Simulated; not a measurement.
# Bands of 1T-BiTeBr bilayer along high-symmetry lines

1T-BiTeBr bilayer; a = 4.273 Å in the plane. These bands were computed with PBE (a plane-wave cutoff of 420 eV and 12 × 12 × 1 k-points). Zero is the top of the valence band.

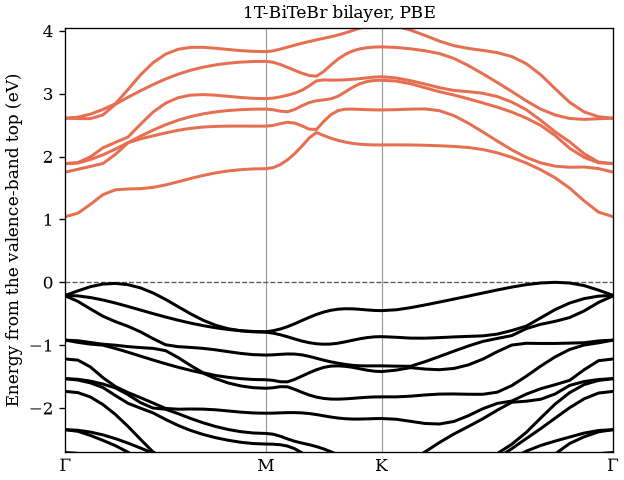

Along this path the valence-band top lies between Γ and K (about 25 % of the way from Γ) and the conduction-band bottom at Γ. The gap between them is 1.04 eV and indirect; the smallest vertical gap is 1.24 eV, between Γ and M (about 6 % of the way from Γ). Gaps from PBE tend to fall short of measured ones, often by a third or more. Spin–orbit coupling is left out.

| point | highest filled (eV) | lowest empty (eV) | difference (eV) |
| --- | --- | --- | --- |
| Γ | −0.21 | 1.04 | 1.25 |
| M | −0.79 | 1.81 | 2.59 |
| K | −0.45 | 2.18 | 2.63 |

The run (SCF, bands and DOS, PBE-D3(BJ), BiTeBr, 6 atoms, k-mesh 12×12×1, cutoff 420 eV) took 35 s on 4 threads of Arm Neoverse V1, shared host.
